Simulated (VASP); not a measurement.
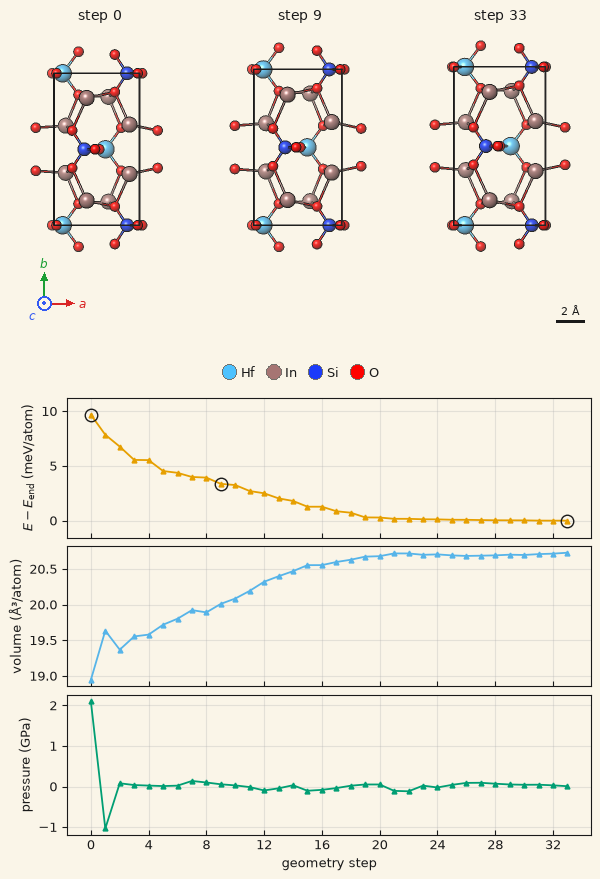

Frames of a relaxation of crystalline HfIn4SiO6 (a generated structure, set up in Cm), marked on the history of the run. A ball-and-stick model of the conventional cell (2 times the calculation's cell), seen along the c axis. Lengths and directions refer to the drawn axes.

The run lets cell and atoms move.

Method: Kohn-Sham DFT of a periodic cell, RPBE, VASP PAW PBE potentials, recommended in VASP 6.6.1.

Input
```
SYSTEM = HfIn4SiO6
ALGO = Fast
EDIFF = 1E-6
EDIFFG = -0.02
ENCUT = 600
GGA = RP
IBRION = 2
ISIF = 3
ISMEAR = -1
KPAR = 4
LASPH = .TRUE.
LCHARG = .FALSE.
LREAL = .FALSE.
LWAVE = .FALSE.
NELM = 100
NSW = 60
PREC = Accurate
SIGMA = 0.05
```

Launched with:
```bash
cat potpaw_PBE.64/Hf_pv/POTCAR potpaw_PBE.64/In_d/POTCAR potpaw_PBE.64/Si/POTCAR potpaw_PBE.64/O/POTCAR > POTCAR
mpirun -np 4 vasp_std > vasp.out
```

Describe the path.

The run was cut off at its time limit before the relaxation converged, so the last structure is only a point on the way. Over 33 geometry steps the energy falls by 9.7 meV per atom. Largest force component: 0.16 eV/Å at the start, 0.048 eV/Å at the end. The pressure goes from 2.10 to 0.01 GPa. The atom that moves furthest relative to the cell is an O atom (0.22 Å roughly along [−1 0 −1]). By element the largest moves are O 0.22 Å, Hf 0.11 Å, In 0.10 Å, Si 0.03 Å. Cell: a 6.461 → 6.898 Å (+6.8 %), b 11.155 → 11.621 Å (+4.2 %), c 6.494 → 6.369 Å (−1.9 %), β 103.7° → 103.0°. Volume +9.4 %. Near-neighbour distances that change, for instance: In–O 2.462 → 2.726 Å, In–O 2.650 → 2.871 Å, In–O 2.595 → 2.480 Å, In–O 2.406 → 2.475 Å. Among the angles between lasting bonds that change: O–Hf–O 144.3° → 129.3°, Hf–O–Si 151.7° → 166.0°, In–O–In 106.0° → 99.9°. The space group stays Cm (No. 8). From step 0 to 9: O atoms move most (0.04 Å), volume +5.6 %, energy −6.3 meV per atom. From step 9 to 33: an O atom moves most (0.18 Å), volume +3.6 %, energy −3.4 meV per atom.

| step | E − E(0), meV/atom | largest force component, eV/Å | pressure, GPa | volume, Å³/atom |
| --- | --- | --- | --- | --- |
| 0 | 0.00 | 0.1565 | 2.10 | 18.945 |
| 1 | -1.83 | 0.4499 | -1.03 | 19.635 |
| 2 | -2.91 | 0.2545 | 0.08 | 19.368 |
| 3 | -4.13 | 0.1574 | 0.04 | 19.554 |
| 4 | -4.15 | 0.1784 | 0.02 | 19.579 |
| 5 | -5.15 | 0.1483 | 0.01 | 19.718 |
| 6 | -5.31 | 0.2719 | 0.02 | 19.802 |
| 7 | -5.69 | 0.4039 | 0.14 | 19.923 |
| 8 | -5.75 | 0.2590 | 0.10 | 19.891 |
| 9 | -6.32 | 0.1888 | 0.06 | 20.011 |
| 10 | -6.43 | 0.2159 | 0.03 | 20.085 |
| 11 | -6.98 | 0.1274 | -0.01 | 20.193 |
| 12 | -7.18 | 0.1722 | -0.10 | 20.321 |
| 14 | -7.88 | 0.2120 | 0.03 | 20.469 |
| 15 | -8.41 | 0.1526 | -0.10 | 20.553 |
| 16 | -8.41 | 0.1538 | -0.08 | 20.554 |
| 17 | -8.82 | 0.1567 | -0.04 | 20.597 |
| 18 | -8.96 | 0.2192 | 0.02 | 20.630 |
| 20 | -9.40 | 0.1004 | 0.05 | 20.679 |
| 21 | -9.51 | 0.0903 | -0.11 | 20.718 |
| 22 | -9.51 | 0.0891 | -0.12 | 20.717 |
| 23 | -9.55 | 0.1219 | 0.02 | 20.698 |
| 25 | -9.60 | 0.0525 | 0.04 | 20.690 |
| 26 | -9.60 | 0.0692 | 0.09 | 20.682 |
| 27 | -9.63 | 0.0481 | 0.09 | 20.686 |
| 28 | -9.65 | 0.0445 | 0.07 | 20.691 |
| 29 | -9.65 | 0.0848 | 0.05 | 20.700 |
| 31 | -9.68 | 0.0343 | 0.05 | 20.708 |
| 32 | -9.68 | 0.0220 | 0.03 | 20.715 |
| 33 | -9.68 | 0.0479 | 0.01 | 20.728 |

Time and hardware: the RPBE cell relaxation behind this (12 atoms in its input) was stopped at its time limit after 74 min of wall time on 4 MPI ranks of Intel Xeon Platinum 8488C (Sapphire Rapids). The host was shared with other jobs, which can slow a run.
